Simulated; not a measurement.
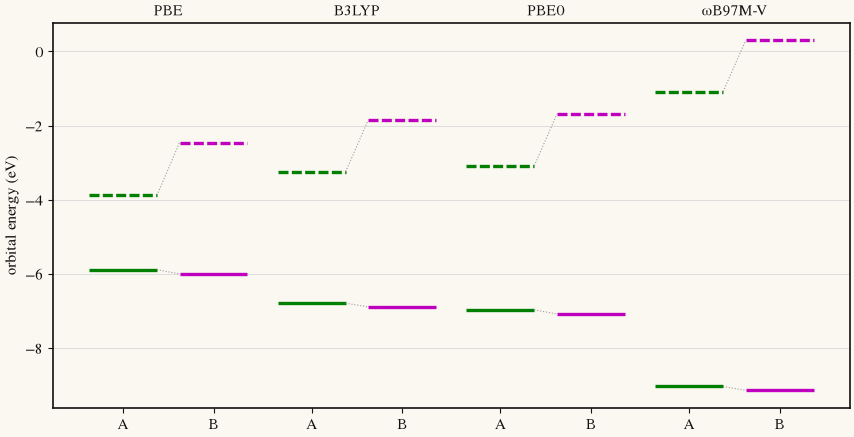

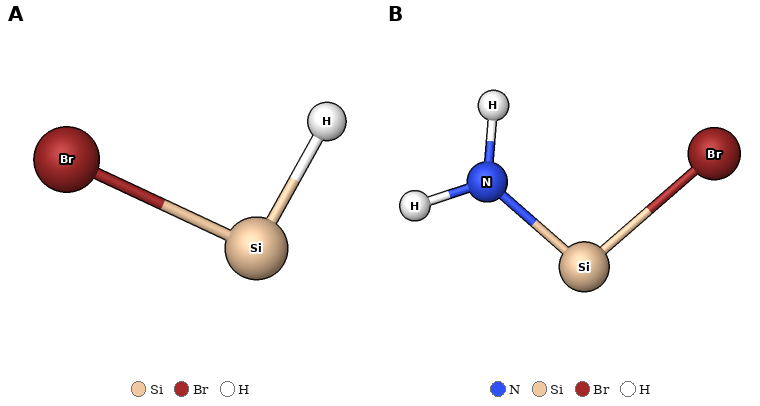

One change: A, SiHBr (SMILES [SiH]Br), becomes B, SiNH₂Br (SMILES N[Si]Br). H on Si is replaced by NH₂. HOMO (solid) and LUMO (dashed) computed in def2-TZVPP at PBE0-D4/def2-TZVP geometries, both minima by their frequencies, gas phase. Empty levels above zero depend strongly on the basis.

What does the change do to HOMO and LUMO?

PBE: the HOMO falls by 0.12 eV, the LUMO rises by 1.42 eV, and the separation goes from 2.00 to 3.54 eV. B3LYP: the HOMO falls by 0.10 eV, the LUMO rises by 1.39 eV, and the separation goes from 3.55 to 5.04 eV. PBE0: the HOMO falls by 0.10 eV, the LUMO rises by 1.40 eV, and the separation goes from 3.89 to 5.39 eV. ωB97M-V: the HOMO falls by 0.10 eV, the LUMO rises by 1.38 eV, and the separation goes from 7.95 to 9.44 eV.

Do the functionals agree on the effect?

They agree on the direction for both levels; the HOMO shift lies between −0.12 and −0.10 eV and the LUMO shift between 1.38 and 1.42 eV, while the separations themselves differ by up to 6.0 eV between functionals.
